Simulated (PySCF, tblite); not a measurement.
# C₃H₃Cl₃NSSc, a complex of two parts: infrared bands, interaction energy and NMR shifts

Wanted: the infrared bands, interaction energy and NMR shifts for `[Cl][Sc]([Cl])[Cl]` with `c1cscn1`.

Programs: tblite 0.8.0 and PySCF 2.14.0. All values are calculated, for the isolated system unless a continuum is named. Atoms count from 0, parts from 1.

### Step 1. Starting point

12 atoms, charge 0, multiplicity 1; geometry: rigid parts in contact. Parts: 1 = atoms 0–3, `[Cl][Sc]([Cl])[Cl]`, charge 0; 2 = atoms 4–11, `c1cscn1`, charge 0.

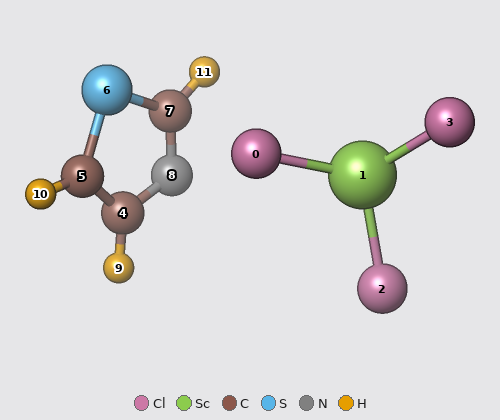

The starting geometry (chlorine pink, scandium green, carbon brown, sulfur blue, nitrogen grey, hydrogen amber), atoms numbered.

### Step 2. Docking the parts with GFN2-xTB

Job settings and geometry (Å):

```
{"job": {"kind": "dock", "xc": "GFN2-xTB", "basis": "xTB"}, "charge": 0, "multiplicity": 1, "parts": [{"atoms": "0-3", "charge": 0, "multiplicity": 1}, {"atoms": "4-11", "charge": 0, "multiplicity": 1}]}
Cl    -1.458083     1.364586    -0.871171
Sc     0.209698    -0.061488    -0.375604
Cl    -0.506409    -2.105287     0.233654
Cl     1.754794     0.802190     1.013121
C     -3.499323     0.159541    -3.435302
C     -4.000632     1.421236    -3.383959
S     -2.760195     2.568519    -3.699896
C     -1.658546     1.236315    -3.877088
N     -2.178004     0.078043    -3.714743
H     -4.055889    -0.745362    -3.275410
H     -5.002780     1.740917    -3.185143
H     -0.625790     1.406612    -4.105792
```

With the program's defaults for keys left out, this is: GFN2-xTB search for minima from random contacts, gas phase.

Run with:

```console
> OMP_NUM_THREADS=1 python cluster_run.py task.json out
```

The driver reads the jobs from task.json and runs them one after another.

Standard output:

```text
step      E/eV     max force
  0    -786.72952    0.394
  1    -786.73556    0.347
  2    -786.74393    0.332
  3    -786.76039    0.565
  4    -786.78800    0.655
  5    -786.82591    0.817
  6    -786.85317    0.943
  7    -786.88223    0.893
  8    -786.96832    1.017
  9    -787.00115    0.790
 10    -787.05385    1.039
 11    -787.10104    0.980
 12    -787.17235    1.510
 13    -787.25532    1.512
 14    -787.32032    1.140
 15    -787.38482    0.683
 16    -787.42618    0.774
 17    -787.56426    1.396
 18    -787.68812    1.531
 19    -787.81571    1.392
 20    -787.92394    0.991
 21    -788.02350    0.963
 22    -788.06757    0.734
 23    -788.11473    0.713
 24    -788.14754    0.502
 25    -788.16910    0.360
 26    -788.18218    0.321
 27    -788.20159    0.367
 28    -788.21887    0.355
 29    -788.23121    0.234
 30    -788.23768    0.195
 31    -788.24382    0.197
 32    -788.25066    0.245
 33    -788.25798    0.255
 34    -788.26435    0.185
 35    -788.26905    0.188
 36    -788.27328    0.169
 37    -788.27762    0.157
 38    -788.28195    0.161
 39    -788.28618    0.181
 40    -788.29106    0.219
 41    -788.29624    0.223
 42    -788.30053    0.141
 43    -788.30263    0.110
 44    -788.30379    0.096
 45    -788.30503    0.097
 46    -788.30646    0.097
 47    -788.30778    0.085
 48    -788.30877    0.084
 49    -788.30957    0.064
 50    -788.31032    0.058
 51    -788.31092    0.045
 52    -788.31136    0.055
 53    -788.31177    0.058
 54    -788.31233    0.061
 55    -788.31310    0.064
 56    -788.31388    0.061
 57    -788.31442    0.059
 58    -788.31476    0.055
 59    -788.31509    0.048
 60    -788.31554    0.054
 61    -788.31608    0.078
 62    -788.31667    0.082
 63    -788.31729    0.083
 64    -788.31804    0.085
 65    -788.31897    0.082
 66    -788.31994    0.087
 67    -788.32078    0.071
 68    -788.32156    0.094
 69    -788.32238    0.108
 70    -788.32347    0.091
 71    -788.32463    0.095
 72    -788.32531    0.058
 73    -788.32559    0.035
 74    -788.32574    0.035
 75    -788.32590    0.035
 76    -788.32611    0.043
 77    -788.32635    0.046
 78    -788.32661    0.047
 79    -788.32690    0.051
 80    -788.32719    0.058
 81    -788.32745    0.048
 82    -788.32769    0.038
 83    -788.32790    0.049
 84    -788.32810    0.039
 85    -788.32831    0.041
 86    -788.32851    0.036
 87    -788.32868    0.031
 88    -788.32881    0.023
 89    -788.32890    0.022
 90    -788.32895    0.022
 91    -788.32902    0.022
 92    -788.32911    0.032
 93    -788.32923    0.037
 94    -788.32939    0.048
 95    -788.32958    0.046
 96    -788.32975    0.032
 97    -788.32987    0.032
 98    -788.32993    0.025
 99    -788.32998    0.021
100    -788.33003    0.020
101    -788.33010    0.017
102    -788.33015    0.013

distinct minima (kcal/mol above the lowest): 0.00 0.18
binding energy -44.039 kcal/mol
```

Along the way:

| step | energy from step 0 (eV) | largest force (eV/Å) |
| --- | --- | --- |
| 0 | 0.0000 | 0.3939 |
| 4 | -0.0585 | 0.6555 |
| 8 | -0.2388 | 1.0167 |
| 12 | -0.4428 | 1.5104 |
| 16 | -0.6967 | 0.7739 |
| 20 | -1.1944 | 0.9907 |
| 24 | -1.4180 | 0.5021 |
| 28 | -1.4894 | 0.3548 |
| 32 | -1.5211 | 0.2450 |
| 36 | -1.5438 | 0.1693 |
| 40 | -1.5615 | 0.2196 |
| 44 | -1.5743 | 0.0965 |
| 48 | -1.5793 | 0.0839 |
| 52 | -1.5818 | 0.0548 |
| 56 | -1.5844 | 0.0610 |
| 60 | -1.5860 | 0.0541 |
| 64 | -1.5885 | 0.0843 |
| 68 | -1.5920 | 0.0937 |
| 72 | -1.5958 | 0.0581 |
| 76 | -1.5966 | 0.0429 |
| 80 | -1.5977 | 0.0586 |
| 84 | -1.5986 | 0.0390 |
| 88 | -1.5993 | 0.0233 |
| 92 | -1.5996 | 0.0318 |
| 96 | -1.6002 | 0.0322 |
| 100 | -1.6005 | 0.0193 |
| 102 | -1.6006 | 0.0134 |

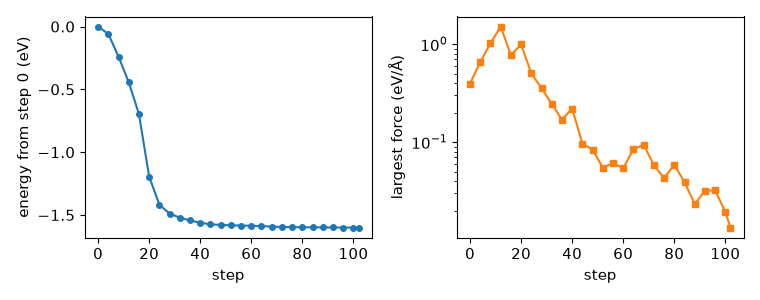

Energy and force, step by step.

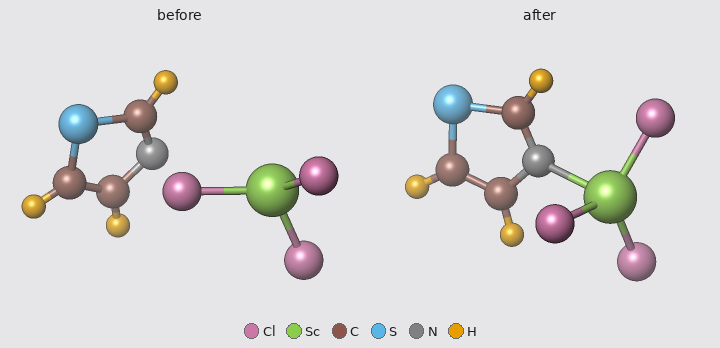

Before and after, at one scale.

Close pairs (by a distance rule), those that changed most:

| bond | before (Å) | after (Å) | change (Å) |
| --- | --- | --- | --- |
| Sc1–N8 | 4.107 | 2.272 | -1.836 |
| S6–C7 | 1.738 | 1.703 | -0.035 |
| C7–N8 | 1.280 | 1.312 | +0.032 |
| Sc1–Cl3 | 2.250 | 2.272 | +0.022 |
| Cl0–Sc1 | 2.250 | 2.270 | +0.020 |
| C4–N8 | 1.353 | 1.371 | +0.018 |
| Sc1–Cl2 | 2.250 | 2.264 | +0.015 |
| C4–H9 | 1.074 | 1.082 | +0.008 |

Bonds that formed: Sc1–N8.

Contacts between the parts in the structure taken on (a selection, picked against the atoms' radii; other short pairs can be missing):

| atoms | distance (Å) | kind (by distance and angle) | angle (°) |
| --- | --- | --- | --- |
| Sc1···N8 | 2.27 | bonding distance | – |
| Sc1···C4 | 3.20 | inside the van der Waals sum | – |
| Sc1···C7 | 3.20 | inside the van der Waals sum | – |

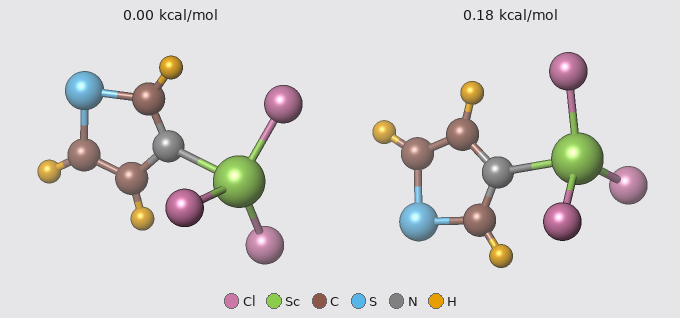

The minima found from 4 starts, with xTB energies counted from the lowest.

### Step 3. Infrared spectrum: GFN2-xTB

Job settings and geometry (Å):

```
{"job": {"kind": "ir", "xc": "GFN2-xTB", "basis": "xTB"}, "charge": 0, "multiplicity": 1, "parts": [{"atoms": "0-3", "charge": 0, "multiplicity": 1}, {"atoms": "4-11", "charge": 0, "multiplicity": 1}]}
Cl    -1.717998     1.620939     0.416974
Sc    -0.670328    -0.042072    -0.718279
Cl    -1.467783    -2.138447    -0.406911
Cl     1.424322     0.434988    -1.457460
C     -3.108303     0.286620    -2.764020
C     -3.734919     1.051864    -3.693175
S     -2.630681     2.151867    -4.403876
C     -1.394150     1.520034    -3.418733
N     -1.773238     0.557716    -2.611626
H     -3.563961    -0.492556    -2.167279
H     -4.764578     1.030860    -3.988270
H     -0.379542     1.884009    -3.464677
```

Method: GFN2-xTB harmonic vibrations, gas phase.

Standard output:

```text
mode    cm-1     km/mol
  1      10.6      0.47
  2      22.7      0.30
  3      38.1      0.58
  4      58.0     12.58
  5      64.8     16.19
  6      68.2     32.37
  7     121.8     11.01
  8     127.1      5.77
  9     172.6     37.64
 10     249.0     28.02
 11     352.4    116.99
 12     363.2    122.78
 13     435.5      0.33
 14     587.7     12.94
 15     617.0      5.96
 16     759.5      5.64
 17     774.4     14.83
 18     776.2     13.41
 19     813.9      2.18
 20     872.8     16.48
 21     886.5     37.23
 22    1049.3      9.52
 23    1096.0     25.62
 24    1145.8     12.10
 25    1278.5     19.37
 26    1387.7    170.04
 27    1479.9     37.76
 28    3050.5      1.00
 29    3083.2      5.12
 30    3177.5      6.83
```

The strongest bands and the atoms that carry them:

| cm⁻¹ | km/mol | atoms |
| --- | --- | --- |
| 173 | 37.6 | Sc1 49 %, N8 11 % |
| 352 | 117.0 | Sc1 55 %, Cl0 31 %, Cl3 12 % |
| 363 | 122.8 | Sc1 58 %, Cl2 26 %, Cl3 15 % |
| 886 | 37.2 | C7 36 %, N8 15 %, H11 15 %, C4 12 % |
| 1388 | 170.0 | C7 43 %, N8 37 % |
| 1480 | 37.8 | C4 44 %, C5 33 % |

Strongest bands of the parts alone (cm⁻¹, km/mol): part 1: 58 (27), 367 (108), 367 (109); part 2: 836 (66), 1308 (33), 1525 (121).

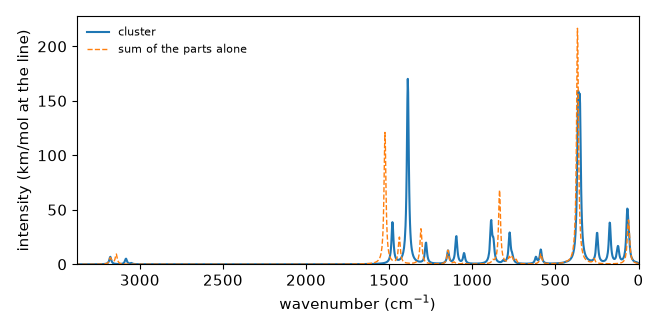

Infrared spectrum, unscaled, lines 14 cm⁻¹ wide, with the parts alone dashed.

On forming the cluster at 298.15 K and 1 atm (harmonic, kcal/mol): zero-point energy +0.32, all enthalpy terms beyond the electronic energy +0.88, −TΔS +10.74.

### Step 4. Optimising the geometry at PBE0-D3(BJ)/def2-SVP

The job, as its differences from that of step 3:

```diff
@@ -1,2 +1,2 @@
-{"job": {"kind": "ir", "xc": "GFN2-xTB", "basis": "xTB"}, "charge": 0, "multiplicity": 1, "parts": [{"atoms": "0-3", "charge": 0, "multiplicity": 1}, {"atoms": "4-11", "charge": 0, "multiplicity": 1}]}
+{"job": {"xc": "PBE0", "basis": "def2-SVP", "d3": "d3bj", "grid": 2, "kind": "geom"}, "charge": 0, "multiplicity": 1, "parts": [{"atoms": "0-3", "charge": 0, "multiplicity": 1}, {"atoms": "4-11", "charge": 0, "multiplicity": 1}]}
 Cl    -1.717998     1.620939     0.416974
```

Standard output:

```text
step   0  E = -2708.92633786  max force = 0.012543
step   1  E = -2708.92900378  max force = 0.004674
step   2  E = -2708.92948242  max force = 0.003083
step   3  E = -2708.92950011  max force = 0.007126
step   4  E = -2708.92987452  max force = 0.002504
step   5  E = -2708.92997573  max force = 0.001629
step   6  E = -2708.93005504  max force = 0.000758
step   7  E = -2708.93008034  max force = 0.000419
step   8  E = -2708.93008789  max force = 0.001293
step   9  E = -2708.93009299  max force = 0.000771
step  10  E = -2708.93009082  max force = 0.001302
step  11  E = -2708.93010010  max force = 0.000831
step  12  E = -2708.93010586  max force = 0.000358
optimisation converged
```

Wall time 5.4 min (1 thread of AMD EPYC 7R13, shared host); peak memory 0.88 GiB.

Along the way:

| step | energy from step 0 (eV) | largest force component (eV/Å) |
| --- | --- | --- |
| 0 | 0.0000 | 0.6450 |
| 1 | -0.0725 | 0.2403 |
| 2 | -0.0856 | 0.1585 |
| 3 | -0.0860 | 0.3664 |
| 4 | -0.0962 | 0.1288 |
| 5 | -0.0990 | 0.0838 |
| 6 | -0.1011 | 0.0390 |
| 7 | -0.1018 | 0.0215 |
| 8 | -0.1020 | 0.0665 |
| 9 | -0.1022 | 0.0396 |
| 10 | -0.1021 | 0.0670 |
| 11 | -0.1024 | 0.0427 |
| 12 | -0.1025 | 0.0184 |

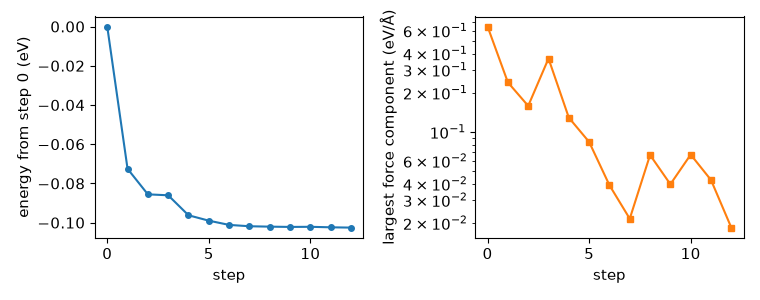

Energy and force, step by step.

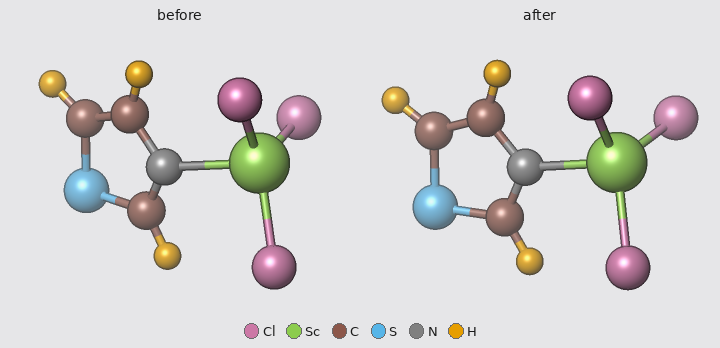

Before and after, at one scale.

Close pairs (by a distance rule), those that changed most:

| bond | before (Å) | after (Å) | change (Å) |
| --- | --- | --- | --- |
| Sc1–N8 | 2.272 | 2.216 | -0.055 |
| Sc1–Cl3 | 2.272 | 2.305 | +0.034 |
| Sc1–Cl2 | 2.264 | 2.292 | +0.027 |
| C5–H10 | 1.071 | 1.088 | +0.017 |
| C7–H11 | 1.079 | 1.092 | +0.014 |
| Cl0–Sc1 | 2.270 | 2.281 | +0.011 |
| C4–H9 | 1.082 | 1.090 | +0.008 |
| C4–C5 | 1.357 | 1.363 | +0.006 |

The next job starts from the end point, and lists it.

| at the end point | value |
| --- | --- |
| point group (found at 0.08 Å tolerance) | C1 |
| rotational constants (GHz, main isotopes) | 0.836, 0.430, 0.400 |
| dipole moment (D) | 7.34 |

Contacts at the end point (a selection, picked against the atoms' radii; other short pairs can be missing):

| atoms | distance (Å) | kind (by distance and angle) | angle (°) |
| --- | --- | --- | --- |
| Sc1···N8 | 2.22 | bonding distance | – |
| Sc1···C7 | 3.13 | inside the van der Waals sum | – |
| Sc1···C4 | 3.20 | inside the van der Waals sum | – |

Against the parts relaxed at this level the binding energy is -43.10 kcal/mol, without counterpoise.

[end of part 1 of 3]
